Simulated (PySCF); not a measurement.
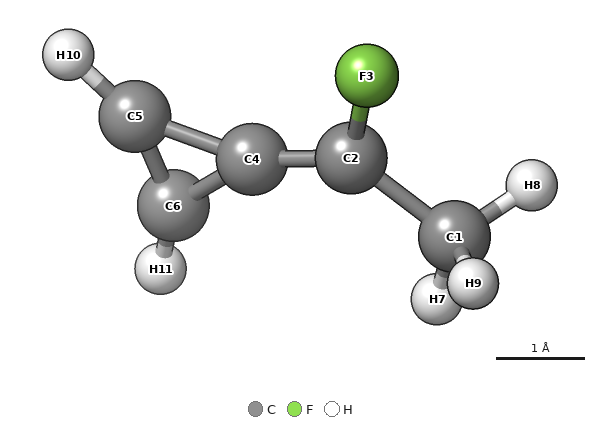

**Figure 1.** The structure as given in the input (ball-and-stick view, seen at a tilt; atoms are numbered from 1 in the order of the input).

# Run report: C₅H₅F, excited-state calculation

System: C₅H₅F.
Method: TDDFT PBE0/def2-TZVPP, vertical, gas phase, core orbitals frozen in the response (PySCF 2.14.0).

The geometry comes from this level: GFN2-xTB. It belongs to a series of runs on one base structure; here: PBE0/def2-TZVPP; 6 states; grid level 3; damp 0.3.

Log:
```
damping 0.30 in the first 6 cycles
final grid: 133896 points
cycle   1  E = -292.9876567980  dE =  9.764e-01  |g| = 4.986e-01  |ddm| = 2.836e+00
cycle   2  E = -293.0230435196  dE = -3.539e-02  |g| = 3.149e-01  |ddm| = 1.073e+00
cycle   3  E = -293.0311779541  dE = -8.134e-03  |g| = 2.141e-01  |ddm| = 6.752e-01
cycle   4  E = -293.0341112081  dE = -2.933e-03  |g| = 1.621e-01  |ddm| = 4.454e-01
cycle   5  E = -293.0355131439  dE = -1.402e-03  |g| = 1.277e-01  |ddm| = 3.472e-01
cycle   6  E = -293.0313969274  dE =  4.116e-03  |g| = 2.056e-01  |ddm| = 3.882e-01
cycle   7  E = -293.0208262721  dE =  1.057e-02  |g| = 3.285e-01  |ddm| = 5.745e-01
cycle   8  E = -293.0378546876  dE = -1.703e-02  |g| = 1.909e-02  |ddm| = 3.217e-01
cycle   9  E = -293.0379373386  dE = -8.265e-05  |g| = 2.721e-03  |ddm| = 1.524e-02
cycle  10  E = -293.0379387043  dE = -1.366e-06  |g| = 1.405e-03  |ddm| = 3.261e-03
cycle  11  E = -293.0379391736  dE = -4.693e-07  |g| = 1.799e-04  |ddm| = 1.157e-03
cycle  12  E = -293.0379391786  dE = -5.031e-09  |g| = 9.148e-05  |ddm| = 2.604e-04
cycle  13  E = -293.0379391806  dE = -1.990e-09  |g| = 1.946e-05  |ddm| = 9.333e-05
cycle  14  E = -293.0379391807  dE = -7.913e-11  |g| = 7.082e-06  |ddm| = 2.208e-05
converged SCF energy = -293.0379391807

Static polarisability (au): isotropic 57.718, principal 37.588 54.377 81.189

Singlet excitations
state   eV       nm        f      main configurations
  1   3.8296    323.8   0.01093   H->L 0.99
  2   6.2142    199.5   0.00206   H->L+3 0.72, H->L+1 0.12, H->L+5 0.12
  3   6.2868    197.2   0.00040   H->L+1 0.86, H->L+3 0.12
  4   6.4861    191.2   0.00015   H-1->L 0.96
  5   6.7902    182.6   0.00105   H->L+4 0.94
  6   7.1170    174.2   0.00331   H->L+5 0.84, H->L+3 0.12
```

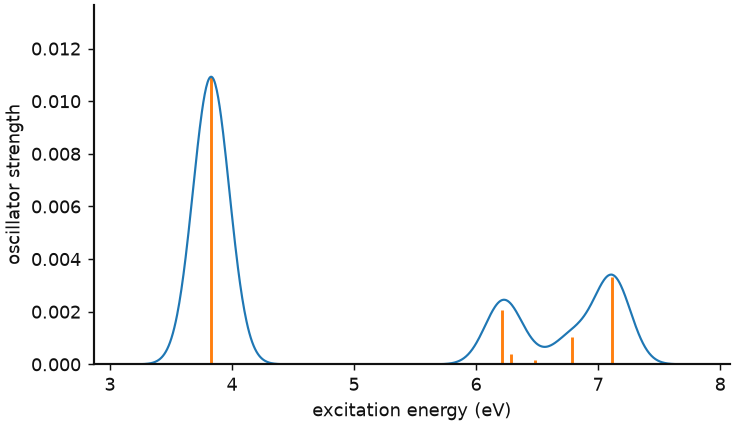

**Figure 2.** Computed excitations as sticks (degenerate states added up, dark ones marked on the axis), with a Gaussian envelope of 0.35 eV full width at half maximum, scaled to the tallest. Of the 6 states the lowest lies at 3.83 eV (f = 0.011); the strongest line is at 3.83 eV, or 324 nm (f = 0.011).

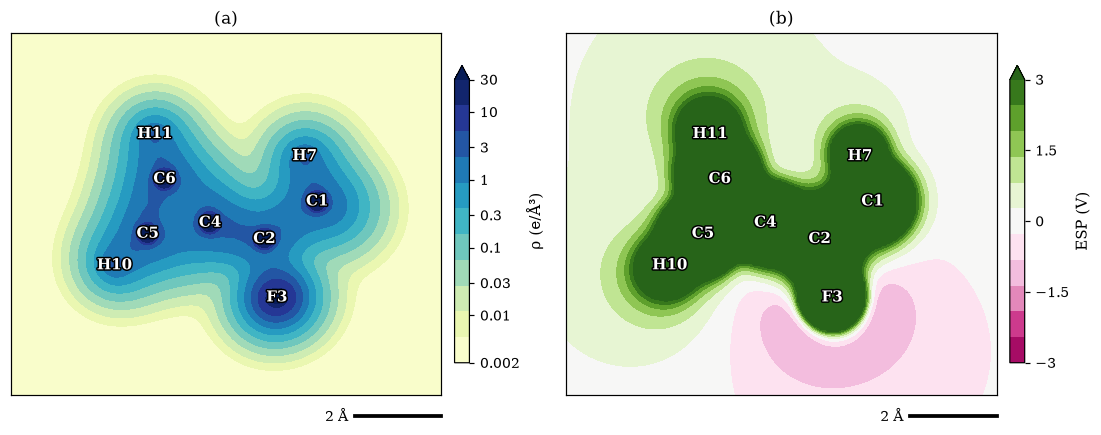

**Figure 3.** (a) total electron density; (b) molecular electrostatic potential on the plane of atoms C6, C5 and H10. C–C (1.31 Å): ρ at the midpoint is about 2.4 e/Å³. C–H (1.06 Å): ρ is about 2.1 e/Å³ halfway.

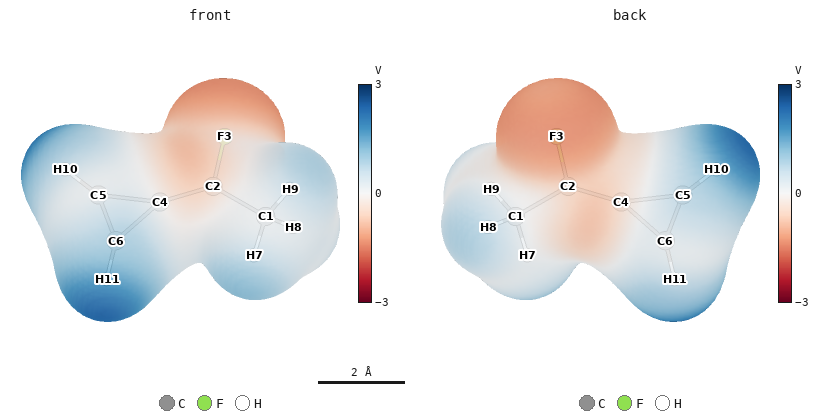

**Figure 4.** The molecular electrostatic potential painted on the density surface at 0.004 e/bohr³, seen at a tilt and from behind; the colour scale runs from red (negative) to blue (positive).

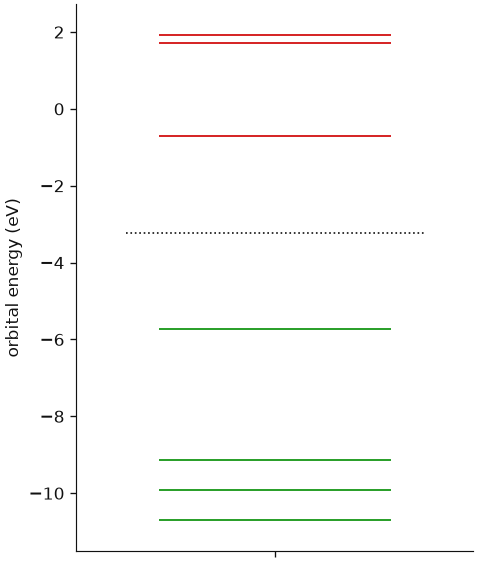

**Figure 5.** Orbital energies near the frontier; the dotted line parts filled from empty levels, and levels within 0.02 eV of each other stand side by side. Highest filled −5.73 eV, lowest empty −0.71 eV, 5.02 eV apart.

The run was set up as follows.

Input:
```
{"job": {"kind": "uv", "xc": "PBE0", "basis": "def2-TZVPP", "nstates": 6, "ntriplets": 0, "tda": false, "scf": {"damp": 0.3}, "grid": 3}, "charge": 0, "multiplicity": 1}
C     -1.759425     0.318312     0.192535
C     -0.567474    -0.572306     0.067210
F     -0.884193    -1.912799     0.114927
C      0.685030    -0.225944    -0.076229
C      2.106621    -0.509110    -0.234585
C      1.747444     0.758716    -0.205078
H     -1.447521     1.357004     0.147831
H     -2.464255     0.118358    -0.614338
H     -2.269137     0.134718     1.138259
H      2.859215    -1.254184    -0.313918
H      1.999119     1.789906    -0.242577
```

The first line tells a small driver script what to run in PySCF; the rest is the geometry in Å.

Command:
```bash
OMP_NUM_THREADS=1 python <driver script> task.json out
```

Key numbers:

- outcome: converged
- total energy: −293.037939 hartree
- HOMO: −5.73 eV
- LUMO: −0.71 eV
- dipole moment: 2.90 D
- mean polarisability: 57.72 a.u.
- lowest excitation: 3.83 eV
- hardware: 1 CPU thread, shared host
- wall time: 43 s
- peak memory: 0.84 GiB

Settings noted for this run: PBE0/def2-TZVPP; 6 states; grid level 3; damp 0.3.

Hardware: one thread of Intel Xeon Platinum 8488C. The machine was shared with other jobs.
